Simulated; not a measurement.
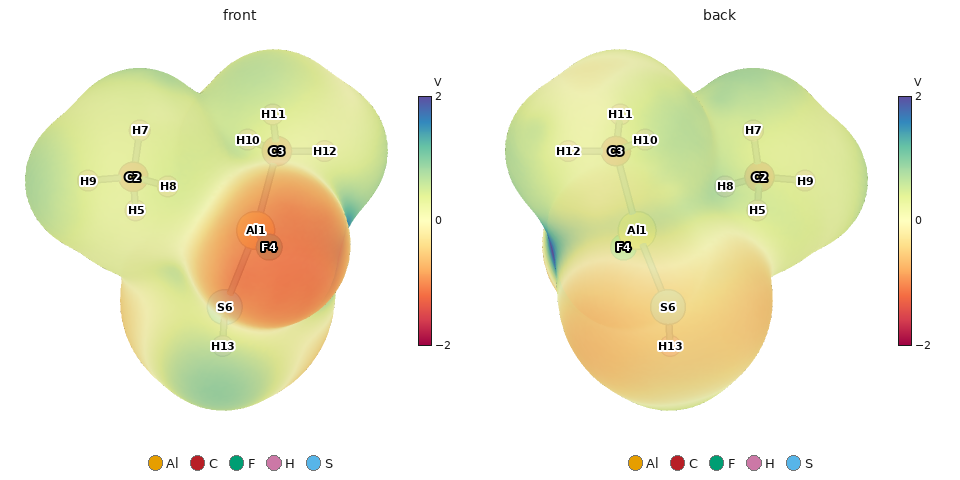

The picture shows: CH₄AlFS···CH₄. The electrostatic potential painted on the density surface at 0.001 e/bohr³, seen from the front and from behind; red is negative and blue positive.

The product side of a reaction path; geometry: PBE0-D4/def2-TZVP.

Computed with an electronic-structure code, RKS PBE0-D4/def2-TZVPP.

```csv
atom,x (Å),y (Å),z (Å)
Al,-1.1360,0.2207,-0.2514
C,1.4524,-0.1779,1.2768
C,-0.3612,-0.7510,-1.7316
F,-1.9121,-0.5617,0.9838
H,1.1698,0.8116,0.9045
S,-1.2901,2.3990,-0.2398
H,1.9980,-0.7206,0.5067
H,0.5773,-0.7515,1.5906
H,2.0906,-0.0314,2.1479
H,0.4658,-0.1972,-2.1831
H,0.0088,-1.7303,-1.4190
H,-1.1082,-0.9161,-2.5141
H,-1.9553,2.4065,0.9287
```

Q: Where is the surface potential most negative and most positive?

A: The most negative region (about −1.2 V) lies over F4, the most positive (about +1.9 V) over Al1.

The PBE0-D4/def2-TZVPP run behind this (13 atoms in its input) took 2 s of wall time on 8 threads of Arm Neoverse V2. The host was shared with other jobs. The program was a development build.
